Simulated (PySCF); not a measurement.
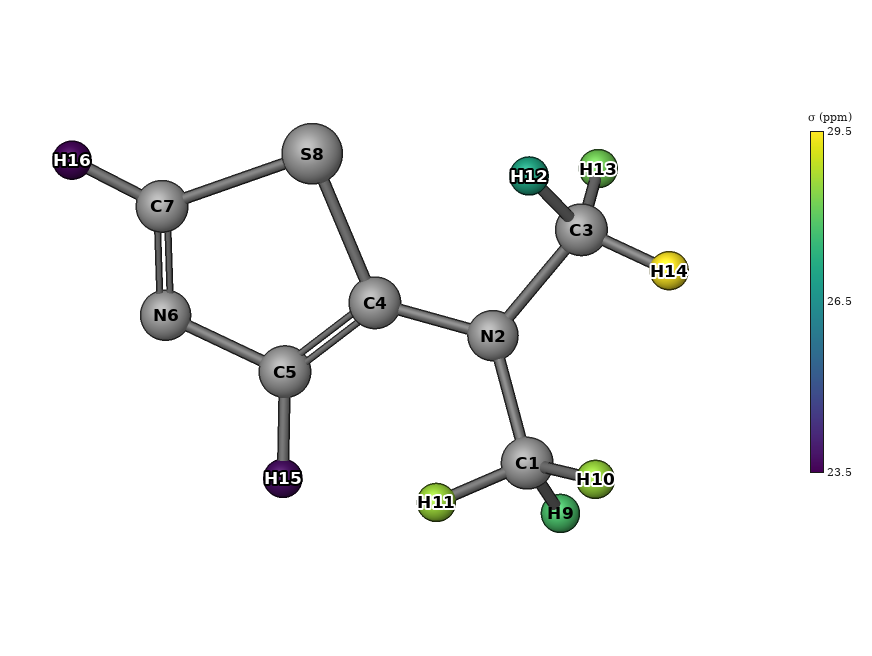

Atoms are coloured by their isotropic NMR shieldings (H only, the others grey). Geometry: a frame of a GFN2-xTB molecular-dynamics simulation, not a minimum. Method: GIAO PBE0/pcSseg-1 NMR shielding, non-relativistic, gas phase (PySCF 2.14.0).

List the isotropic NMR shieldings of the H atoms.

| atom | σ (ppm) |
| --- | --- |
| H9 | 27.79 |
| H10 | 28.59 |
| H11 | 28.63 |
| H12 | 27.08 |
| H13 | 28.23 |
| H14 | 29.50 |
| H15 | 23.71 |
| H16 | 23.61 |

Cost: the PBE0/pcSseg-1 NMR shielding run behind this (16 atoms in its input) took 60 s on one thread (processor not recorded).
